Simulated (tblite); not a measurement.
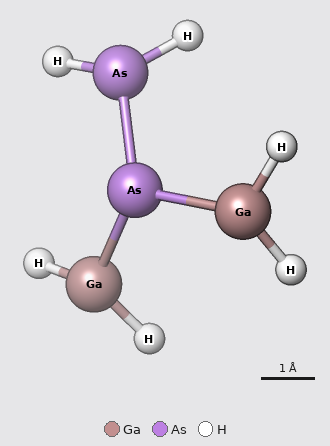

Fig. 1: The input geometry (ball-and-stick view, seen at a tilt). Sticks mark near contacts. Bond lengths as drawn: As–As 2.39 Å, As–Ga 2.40 to 2.41 Å, As–H 1.50 to 1.51 Å and Ga–H 1.53 to 1.54 Å.

Run report: Ga2As2H6, geometry relaxation

Ga2As2H6, SMILES [GaH2][As]([GaH2])[AsH2], computed with GFN2-xTB geometry optimisation, gas phase (tblite 0.8.0).

The input
```
{"job": {"kind": "relax", "xc": "GFN2-xTB", "basis": "xTB"}, "charge": 0, "multiplicity": 1}
Ga    -1.185535    -0.607982     1.301025
As     0.315962    -1.082273    -0.513336
Ga    -0.299994    -2.901259    -1.976454
As     1.316679     0.805254    -1.587531
H     -1.007811     0.757840     1.962036
H     -2.620897    -1.114396     1.136667
H     -1.792192    -3.279999    -1.972340
H      0.382578    -2.950670    -3.351969
H      0.814095     1.112060    -2.982232
H      1.545487     2.006181    -0.710084
```

The first line tells a small driver script what to run in tblite; the rest is the geometry in Å.

Run as:
```bash
OMP_NUM_THREADS=1 python <driver script> task.json out
```

The program's output
```
step      E/eV     max force
  0    -273.76672    3.264
  1    -274.06415    2.865
  2    -274.76693    1.354
  3    -275.13397    1.499
  4    -275.28545    1.371
  5    -275.51324    1.659
  6    -275.69751    1.148
  7    -275.76561    0.578
  8    -275.77913    0.509
  9    -275.82647    0.321
 10    -275.85496    0.317
 11    -275.88507    0.435
 12    -275.90027    0.373
 13    -275.91666    0.292
 14    -275.93189    0.231
 15    -275.94250    0.312
 16    -275.95268    0.345
 17    -275.96774    0.314
 18    -275.98686    0.404
 19    -276.01009    0.506
 20    -276.03501    0.598
 21    -276.06103    0.542
 22    -276.08788    0.320
 23    -276.10978    0.264
 24    -276.12633    0.281
 25    -276.14037    0.295
 26    -276.15593    0.317
 27    -276.17724    0.365
 28    -276.19715    0.374
 29    -276.20956    0.309
 30    -276.21784    0.214
 31    -276.22412    0.191
 32    -276.22956    0.200
 33    -276.23416    0.227
 34    -276.23832    0.224
 35    -276.24269    0.179
 36    -276.24745    0.173
 37    -276.25063    0.161
 38    -276.25326    0.137
 39    -276.25667    0.176
 40    -276.26109    0.185
 41    -276.26473    0.138
 42    -276.26646    0.077
 43    -276.26708    0.065
 44    -276.26760    0.047
 45    -276.26836    0.069
 46    -276.26920    0.111
 47    -276.27005    0.118
 48    -276.27118    0.097
 49    -276.27310    0.099
 50    -276.27604    0.124
 51    -276.27954    0.155
 52    -276.28297    0.213
 53    -276.28716    0.234
 54    -276.29556    0.227
 55    -276.30640    0.246
 56    -276.31787    0.302
 57    -276.33366    0.368
 58    -276.34099    0.305
 59    -276.34753    0.318
 60    -276.35777    0.290
 61    -276.36508    0.154
 62    -276.37412    0.138
 63    -276.37997    0.149
 64    -276.38176    0.115
 65    -276.38414    0.089
 66    -276.38655    0.093
 67    -276.38947    0.094
 68    -276.39161    0.094
 69    -276.39292    0.075
 70    -276.39382    0.094
 71    -276.39489    0.077
 72    -276.39591    0.078
 73    -276.39676    0.076
 74    -276.39761    0.071
 75    -276.39857    0.099
 76    -276.40053    0.130
 77    -276.40313    0.129
 78    -276.40553    0.098
 79    -276.40712    0.095
 80    -276.40833    0.098
 81    -276.40991    0.130
 82    -276.41253    0.145
 83    -276.41568    0.153
 84    -276.41833    0.135
 85    -276.41985    0.086
 86    -276.42075    0.099
 87    -276.42153    0.083
 88    -276.42268    0.092
 89    -276.42444    0.100
 90    -276.42543    0.089
 91    -276.42639    0.079
 92    -276.42705    0.050
 93    -276.42743    0.054
 94    -276.42765    0.048
 95    -276.42790    0.041
 96    -276.42835    0.044
 97    -276.42897    0.057
 98    -276.42965    0.065
 99    -276.43020    0.055
100    -276.43064    0.045
101    -276.43098    0.050
102    -276.43127    0.044
103    -276.43158    0.048
104    -276.43197    0.066
105    -276.43254    0.077
106    -276.43326    0.069
107    -276.43398    0.061
108    -276.43467    0.063
109    -276.43540    0.063
110    -276.43627    0.062
111    -276.43711    0.054
112    -276.43767    0.050
113    -276.43807    0.060
114    -276.43855    0.072
115    -276.43905    0.074
116    -276.43954    0.055
117    -276.43992    0.039
118    -276.44027    0.043
119    -276.44076    0.054
120    -276.44139    0.055
121    -276.44187    0.047
122    -276.44213    0.036
123    -276.44229    0.022
124    -276.44242    0.021
125    -276.44252    0.028
126    -276.44263    0.030
127    -276.44277    0.035
128    -276.44296    0.038
129    -276.44320    0.033
130    -276.44339    0.033
131    -276.44356    0.038
132    -276.44375    0.035
133    -276.44398    0.033
134    -276.44421    0.031
135    -276.44439    0.034
136    -276.44454    0.030
137    -276.44473    0.025
138    -276.44492    0.026
139    -276.44507    0.028
140    -276.44516    0.021
141    -276.44523    0.025
142    -276.44531    0.025
143    -276.44543    0.020
144    -276.44550    0.017
145    -276.44555    0.019
146    -276.44560    0.019
147    -276.44566    0.018
148    -276.44574    0.016
149    -276.44583    0.019
150    -276.44590    0.018
151    -276.44595    0.018
152    -276.44599    0.018
153    -276.44604    0.017
154    -276.44610    0.018
155    -276.44621    0.020
156    -276.44634    0.023
157    -276.44649    0.032
158    -276.44664    0.038
159    -276.44682    0.040
160    -276.44708    0.040
161    -276.44746    0.044
162    -276.44784    0.046
163    -276.44814    0.037
164    -276.44831    0.036
165    -276.44840    0.033
166    -276.44847    0.019
167    -276.44853    0.011
168    -276.44857    0.009
169    -276.44858    0.008
```

Trajectory as extended XYZ (Å, eV, eV/Å), 21 of the 26 frames kept, from step=0 to step=169
```
10
Properties=species:S:1:pos:R:3:forces:R:3 step=0 energy=-273.76672
Ga   -1.1855   -0.6080    1.3010    0.0640  -0.0810  -1.1780
As    0.3160   -1.0823   -0.5133    0.6590  -0.4560   1.0520
Ga   -0.3000   -2.9013   -1.9765   -0.2930   1.2270   0.1970
As    1.3167    0.8053   -1.5875    2.8350  -1.4140  -0.7820
H    -1.0078    0.7578    1.9620    0.0870   0.6040   0.5730
H    -2.6209   -1.1144    1.1367   -0.8450  -0.3090   0.4200
H    -1.7922   -3.2800   -1.9723   -0.5400  -0.6170  -0.0120
H     0.3826   -2.9507   -3.3520    0.3640  -0.3120  -0.5020
H     0.8141    1.1121   -2.9822   -1.0360   0.9120   0.3540
H     1.5455    2.0062   -0.7101   -1.2940   0.4460  -0.1240
10
Properties=species:S:1:pos:R:3:forces:R:3 step=7 energy=-275.76561
Ga   -1.3047   -0.4677    1.0524    0.3750   0.0110  -0.4400
As    0.7036   -1.1794   -0.3325   -0.1320   0.1500  -0.1600
Ga   -0.4294   -2.6098   -2.0340    0.1210   0.1990   0.0800
As    1.7253    0.7315   -1.7460    0.0100  -0.2890   0.1740
H    -1.0082    0.7980    2.0607   -0.1700  -0.0900  -0.0370
H    -2.7625   -1.1751    1.2594    0.1340   0.1220   0.0290
H    -1.8563   -3.4173   -1.9755    0.1800   0.1090  -0.0230
H     0.4281   -3.0178   -3.3895   -0.1850   0.0460   0.1460
H     0.6834    1.2151   -2.7246   -0.2920  -0.2380  -0.0140
H     1.2891    1.8674   -0.8647   -0.0420  -0.0220   0.2430
10
Properties=species:S:1:pos:R:3:forces:R:3 step=14 energy=-275.93189
Ga   -1.2551   -0.3989    0.8706    0.1730  -0.0340   0.0650
As    0.7752   -1.1671   -0.3597   -0.1240  -0.0670   0.1200
Ga   -0.4299   -2.4892   -2.0257    0.1340  -0.0470   0.0300
As    1.7149    0.6890   -1.7318   -0.0110   0.0920   0.0680
H    -1.0789    0.7423    2.0175    0.0580   0.1250  -0.1230
H    -2.6528   -1.1128    1.2547    0.0040  -0.0600  -0.1980
H    -1.7662   -3.3623   -1.9706   -0.1280   0.0810   0.0980
H     0.3589   -2.9947   -3.3364    0.0430   0.1020  -0.1030
H     0.5580    1.0624   -2.6289   -0.1860  -0.1360  -0.0150
H     1.2443    1.7760   -0.7839    0.0360  -0.0560   0.0590
10
Properties=species:S:1:pos:R:3:forces:R:3 step=28 energy=-276.19715
Ga   -0.9724   -0.4190    0.7673    0.1950  -0.0930  -0.1140
As    1.0988   -1.4199   -0.1846    0.0810   0.1210   0.3440
Ga   -0.2616   -2.4619   -1.8940   -0.0040   0.0760  -0.1650
As    1.4745    0.5624   -1.6324   -0.1100  -0.0060  -0.2320
H    -1.0452    1.0264    1.5445    0.0360  -0.1560  -0.1660
H    -2.4208   -1.1067    0.7112   -0.1250   0.0260   0.0560
H    -1.7643   -2.9757   -1.7741   -0.1070  -0.0780  -0.0220
H     0.2531   -2.6315   -3.4399   -0.0740   0.0350   0.1630
H     0.0481    0.5939   -2.2103    0.1750   0.0860   0.0670
H     1.0584    1.5768   -0.5818   -0.0680  -0.0100   0.0690
10
Properties=species:S:1:pos:R:3:forces:R:3 step=35 energy=-276.24269
Ga   -0.9091   -0.4816    0.7174   -0.0100   0.0120  -0.0470
As    1.1812   -1.4430   -0.1048    0.0530   0.0280  -0.0880
Ga   -0.2431   -2.4195   -1.8397   -0.0560  -0.0010  -0.0310
As    1.4171    0.5384   -1.6320    0.1200   0.0280   0.1300
H    -1.0232    0.9970    1.3675    0.0890  -0.0040  -0.0590
H    -2.3874   -1.0695    0.6461   -0.1330  -0.0930   0.0070
H    -1.7649   -2.9281   -1.7603   -0.0190  -0.0210   0.0540
H     0.1979   -2.5432   -3.4040    0.0310   0.0630   0.1080
H    -0.0135    0.5547   -2.1346   -0.0960   0.0120  -0.0260
H     1.0135    1.5397   -0.5498    0.0200  -0.0250  -0.0490
10
Properties=species:S:1:pos:R:3:forces:R:3 step=42 energy=-276.26646
Ga   -0.9175   -0.5430    0.6587   -0.0240   0.0170  -0.0230
As    1.2221   -1.4472   -0.1130   -0.0580  -0.0310  -0.0170
Ga   -0.2736   -2.3936   -1.7947    0.0180   0.0100   0.0700
As    1.4159    0.5498   -1.6142    0.0120   0.0210   0.0200
H    -0.9424    0.9774    1.2235   -0.0310   0.0060  -0.0280
H    -2.4314   -1.1038    0.6309    0.0580  -0.0160   0.0220
H    -1.7823   -2.9297   -1.7135   -0.0010  -0.0220   0.0280
H     0.1976   -2.4518   -3.3321   -0.0150   0.0220  -0.0720
H    -0.0313    0.5468   -2.1137    0.0480   0.0180   0.0290
H     1.0114    1.5399   -0.5261   -0.0050  -0.0260  -0.0280
10
Properties=species:S:1:pos:R:3:forces:R:3 step=56 energy=-276.31787
Ga   -0.9921   -0.5414    0.4801    0.1240  -0.2740   0.0240
As    1.1703   -1.5068   -0.0970    0.0830   0.1910  -0.0090
Ga   -0.3473   -2.3946   -1.7709   -0.1850   0.1320  -0.0090
As    1.6383    0.5641   -1.4322    0.0580   0.0140  -0.1590
H    -1.1891    1.0266    0.6048   -0.1200   0.1910   0.0090
H    -2.2897   -1.3728    0.8899   -0.1330   0.0320   0.0430
H    -1.7143   -3.2128   -1.4441    0.1420  -0.0140  -0.1330
H    -0.2167   -2.0474   -3.3593   -0.0680  -0.0710   0.0860
H     0.2966    0.6819   -2.1751    0.1250  -0.0970   0.1290
H     1.1124    1.5480   -0.3903   -0.0270  -0.1040   0.0190
10
Properties=species:S:1:pos:R:3:forces:R:3 step=63 energy=-276.37997
Ga   -1.0256   -0.5783    0.4461   -0.0470   0.0490   0.1330
As    1.1838   -1.4635   -0.1320   -0.0360   0.0370  -0.0660
Ga   -0.4305   -2.3129   -1.7524    0.0270  -0.0110  -0.0270
As    1.7799    0.6054   -1.4057    0.0070  -0.0380   0.0220
H    -1.4033    1.0038    0.3711    0.0110  -0.0840  -0.0280
H    -2.2492   -1.4142    1.0968    0.0330   0.0550  -0.0380
H    -1.5837   -3.3839   -1.4417    0.0150  -0.0250   0.0000
H    -0.4777   -1.9447   -3.3211   -0.0060   0.0630  -0.0070
H     0.4944    0.7216   -2.2175    0.0230  -0.0660   0.0790
H     1.1803    1.5113   -0.3379   -0.0270   0.0190  -0.0670
10
Properties=species:S:1:pos:R:3:forces:R:3 step=70 energy=-276.39382
Ga   -1.0111   -0.5877    0.4472   -0.0090   0.0070  -0.0110
As    1.1939   -1.4736   -0.1303    0.0140  -0.0150   0.0220
Ga   -0.4414   -2.2829   -1.7492   -0.0090  -0.0510   0.0720
As    1.8200    0.5968   -1.3607    0.0010   0.0140  -0.0090
H    -1.4759    0.9273    0.1357    0.0070   0.0060   0.0250
H    -2.1994   -1.4033    1.1471   -0.0360   0.0110   0.0410
H    -1.5067   -3.4427   -1.4157    0.0380  -0.0020  -0.0400
H    -0.6390   -1.7935   -3.2609   -0.0030   0.0660  -0.0670
H     0.5482    0.6953   -2.1835   -0.0080  -0.0560  -0.0200
H     1.1797    1.5091   -0.3241    0.0060   0.0190  -0.0130
10
Properties=species:S:1:pos:R:3:forces:R:3 step=77 energy=-276.40313
Ga   -1.0255   -0.5954    0.4791    0.0290   0.0020  -0.0410
As    1.1962   -1.4689   -0.1230   -0.0470  -0.0040   0.0870
Ga   -0.4357   -2.2835   -1.7448   -0.0200   0.0460  -0.1190
As    1.8309    0.5873   -1.3709   -0.0470   0.0210   0.0440
H    -1.4856    0.9193    0.1598    0.0210   0.0310   0.0090
H    -2.2361   -1.3626    1.2092    0.0290  -0.0150   0.0150
H    -1.4546   -3.4972   -1.4792    0.0200  -0.0160  -0.0140
H    -0.6593   -1.7210   -3.2587    0.0230   0.0030   0.1210
H     0.5622    0.6273   -2.1950   -0.0210  -0.0040  -0.0680
H     1.1757    1.5395   -0.3710    0.0120  -0.0620  -0.0350
10
Properties=species:S:1:pos:R:3:forces:R:3 step=84 energy=-276.41833
Ga   -1.0508   -0.5891    0.4706   -0.0240   0.0380   0.0720
As    1.1603   -1.4855   -0.0682    0.0220   0.0080  -0.0100
Ga   -0.4272   -2.2528   -1.7568    0.0040  -0.0150   0.0570
As    1.8334    0.5335   -1.3500    0.0480  -0.0570  -0.1120
H    -1.5453    0.8955    0.0881    0.0200   0.0310  -0.0240
H    -2.1920   -1.2939    1.3585    0.0030  -0.0270  -0.0180
H    -1.2744   -3.6070   -1.6004   -0.0190  -0.0220  -0.0460
H    -0.7857   -1.5114   -3.1429    0.0080   0.0100   0.0110
H     0.6068    0.5255   -2.2502    0.0330   0.0130  -0.0050
H     1.1435    1.5300   -0.4428   -0.0960   0.0220   0.0760
10
Properties=species:S:1:pos:R:3:forces:R:3 step=98 energy=-276.42965
Ga   -1.0339   -0.5489    0.5111   -0.0440   0.0090   0.0210
As    1.1571   -1.4795   -0.0463    0.0410  -0.0330   0.0070
Ga   -0.4307   -2.2696   -1.7220   -0.0120   0.0110  -0.0370
As    1.8127    0.5170   -1.3618   -0.0310   0.0490   0.0280
H    -1.4988    0.9525    0.1448    0.0160  -0.0060   0.0060
H    -2.1958   -1.2818    1.3565    0.0020   0.0020  -0.0130
H    -1.2397   -3.6574   -1.7192    0.0020  -0.0010   0.0150
H    -0.7674   -1.4430   -3.0742   -0.0150  -0.0060   0.0140
H     0.6198    0.4574   -2.3060    0.0390   0.0030   0.0090
H     1.0451    1.4981   -0.4771    0.0020  -0.0280  -0.0510
10
Properties=species:S:1:pos:R:3:forces:R:3 step=105 energy=-276.43254
Ga   -1.0329   -0.5465    0.5215    0.0120   0.0000   0.0020
As    1.1614   -1.4889   -0.0510   -0.0400   0.0290   0.0210
Ga   -0.4438   -2.2802   -1.7173    0.0400   0.0620  -0.0220
As    1.8210    0.5304   -1.3364    0.0020  -0.0170  -0.0210
H    -1.4853    0.9660    0.1741    0.0260  -0.0220   0.0060
H    -2.2007   -1.2701    1.3667   -0.0050  -0.0140  -0.0070
H    -1.2136   -3.6876   -1.7580   -0.0050  -0.0020   0.0230
H    -0.8028   -1.4140   -3.0377   -0.0260  -0.0060  -0.0080
H     0.6831    0.4362   -2.3406    0.0190  -0.0230  -0.0140
H     0.9820    1.4995   -0.5154   -0.0240  -0.0080   0.0200
10
Properties=species:S:1:pos:R:3:forces:R:3 step=112 energy=-276.43767
Ga   -1.0332   -0.5475    0.5345    0.0260  -0.0130   0.0030
As    1.1594   -1.4855   -0.0454    0.0030   0.0120   0.0050
Ga   -0.4328   -2.2587   -1.7300   -0.0100   0.0310   0.0380
As    1.8238    0.5490   -1.3025    0.0130  -0.0410   0.0230
H    -1.4312    0.9876    0.2230   -0.0120  -0.0210   0.0150
H    -2.2155   -1.2778    1.3540   -0.0090   0.0000  -0.0130
H    -1.1752   -3.6818   -1.7687   -0.0010  -0.0100   0.0140
H    -0.8778   -1.3785   -3.0093    0.0090   0.0180  -0.0320
H     0.7809    0.3622   -2.3922   -0.0090   0.0280  -0.0240
H     0.8700    1.4757   -0.5574   -0.0090  -0.0040  -0.0300
10
Properties=species:S:1:pos:R:3:forces:R:3 step=126 energy=-276.44263
Ga   -1.0260   -0.5517    0.5650   -0.0040  -0.0290   0.0070
As    1.1553   -1.4790   -0.0540   -0.0110   0.0040  -0.0020
Ga   -0.4508   -2.2353   -1.7340    0.0100  -0.0060   0.0210
As    1.8185    0.5614   -1.2897    0.0190   0.0220   0.0060
H    -1.3713    1.0164    0.3989   -0.0170   0.0050  -0.0020
H    -2.2620   -1.3203    1.2635    0.0100   0.0000  -0.0050
H    -1.2353   -3.6389   -1.6939   -0.0120   0.0180  -0.0040
H    -0.8042   -1.4287   -3.0915    0.0050   0.0090   0.0060
H     0.8494    0.3519   -2.4448   -0.0090  -0.0100  -0.0110
H     0.7948    1.4689   -0.6137    0.0090  -0.0130  -0.0160
10
Properties=species:S:1:pos:R:3:forces:R:3 step=133 energy=-276.44398
Ga   -1.0247   -0.5691    0.5633    0.0010   0.0170   0.0100
As    1.1687   -1.4724   -0.0539    0.0040  -0.0040   0.0210
Ga   -0.4524   -2.2222   -1.7175    0.0260   0.0120  -0.0170
As    1.8251    0.5677   -1.2960   -0.0230  -0.0110  -0.0120
H    -1.3796    0.9996    0.4035   -0.0090  -0.0030  -0.0030
H    -2.2677   -1.3413    1.2406    0.0100  -0.0140   0.0030
H    -1.2663   -3.6025   -1.6696   -0.0280  -0.0130  -0.0030
H    -0.7807   -1.4115   -3.0784   -0.0060   0.0000   0.0010
H     0.8612    0.3364   -2.4552    0.0230   0.0030   0.0060
H     0.7847    1.4602   -0.6311    0.0010   0.0130  -0.0050
10
Properties=species:S:1:pos:R:3:forces:R:3 step=140 energy=-276.44516
Ga   -1.0249   -0.5721    0.5713    0.0010   0.0020   0.0040
As    1.1730   -1.4679   -0.0447   -0.0020   0.0110   0.0060
Ga   -0.4482   -2.2120   -1.7114   -0.0150   0.0060  -0.0110
As    1.8336    0.5733   -1.2870    0.0140  -0.0110   0.0030
H    -1.4082    0.9906    0.4184    0.0040  -0.0070  -0.0070
H    -2.2561   -1.3733    1.2372    0.0090  -0.0050   0.0080
H    -1.2902   -3.5800   -1.6605   -0.0010   0.0080  -0.0060
H    -0.7903   -1.3841   -3.0600    0.0080  -0.0100  -0.0040
H     0.9262    0.3167   -2.4839   -0.0050  -0.0100   0.0060
H     0.7535    1.4534   -0.6737   -0.0130   0.0160   0.0010
10
Properties=species:S:1:pos:R:3:forces:R:3 step=147 energy=-276.44566
Ga   -1.0266   -0.5718    0.5750    0.0110  -0.0030  -0.0090
As    1.1721   -1.4636   -0.0397   -0.0140   0.0000  -0.0090
Ga   -0.4494   -2.2064   -1.7134   -0.0050   0.0010   0.0170
As    1.8390    0.5700   -1.2895   -0.0150   0.0070   0.0040
H    -1.4276    0.9847    0.4119    0.0060  -0.0050  -0.0040
H    -2.2440   -1.3893    1.2435    0.0000   0.0020   0.0130
H    -1.3111   -3.5627   -1.6536    0.0030   0.0090  -0.0050
H    -0.7714   -1.3911   -3.0731    0.0080  -0.0030  -0.0080
H     0.9210    0.3112   -2.4782    0.0070  -0.0030   0.0020
H     0.7664    1.4638   -0.6770   -0.0010  -0.0060   0.0000
10
Properties=species:S:1:pos:R:3:forces:R:3 step=154 energy=-276.44610
Ga   -1.0273   -0.5753    0.5807   -0.0050  -0.0160   0.0090
As    1.1669   -1.4611   -0.0360    0.0160  -0.0070  -0.0070
Ga   -0.4577   -2.1943   -1.7097    0.0040  -0.0060  -0.0060
As    1.8385    0.5746   -1.2799    0.0060  -0.0050  -0.0050
H    -1.4327    0.9750    0.4052   -0.0100   0.0150  -0.0030
H    -2.2323   -1.3988    1.2648    0.0010   0.0140   0.0080
H    -1.3162   -3.5517   -1.6603   -0.0050   0.0040   0.0010
H    -0.7685   -1.3821   -3.0740    0.0070   0.0000  -0.0040
H     0.9513    0.2955   -2.4871    0.0010   0.0060   0.0030
H     0.7463    1.4629   -0.6979   -0.0160  -0.0050   0.0050
10
Properties=species:S:1:pos:R:3:forces:R:3 step=168 energy=-276.44857
Ga   -1.0262   -0.6031    0.6176   -0.0030   0.0010   0.0020
As    1.1673   -1.4643   -0.0408   -0.0080  -0.0030  -0.0010
Ga   -0.4630   -2.1566   -1.7305    0.0080  -0.0030   0.0000
As    1.8300    0.5987   -1.2419   -0.0070  -0.0030  -0.0020
H    -1.4992    0.9197    0.3504    0.0040  -0.0010   0.0000
H    -2.1663   -1.4045    1.4229    0.0030  -0.0010  -0.0010
H    -1.4149   -3.4529   -1.6624    0.0010   0.0060   0.0010
H    -0.6655   -1.3860   -3.1373    0.0010   0.0010   0.0020
H     1.0611    0.2684   -2.5156    0.0000   0.0020   0.0020
H     0.6451    1.4253   -0.7566    0.0020   0.0000  -0.0030
10
Properties=species:S:1:pos:R:3:forces:R:3 step=169 energy=-276.44858
Ga   -1.0262   -0.6034    0.6175   -0.0040   0.0040   0.0030
As    1.1672   -1.4643   -0.0410   -0.0070  -0.0030  -0.0010
Ga   -0.4627   -2.1566   -1.7308    0.0070  -0.0030   0.0000
As    1.8296    0.5989   -1.2417   -0.0050  -0.0020  -0.0010
H    -1.4990    0.9198    0.3514    0.0040  -0.0020  -0.0010
H    -2.1659   -1.4050    1.4228    0.0020  -0.0020   0.0000
H    -1.4169   -3.4510   -1.6615    0.0010   0.0050   0.0000
H    -0.6635   -1.3874   -3.1385    0.0010   0.0010   0.0020
H     1.0613    0.2683   -2.5156   -0.0010   0.0020   0.0010
H     0.6444    1.4253   -0.7567    0.0010   0.0000  -0.0040
```

Key numbers

| quantity | value |
| --- | --- |
| outcome | converged |
| total energy | −276.4486 eV |
| hardware | 1 CPU thread, shared host |
| wall time | 2.2 s |
| peak memory | 0.16 GiB |

Hardware used: one thread of Arm Neoverse V1. The machine was shared with other jobs.
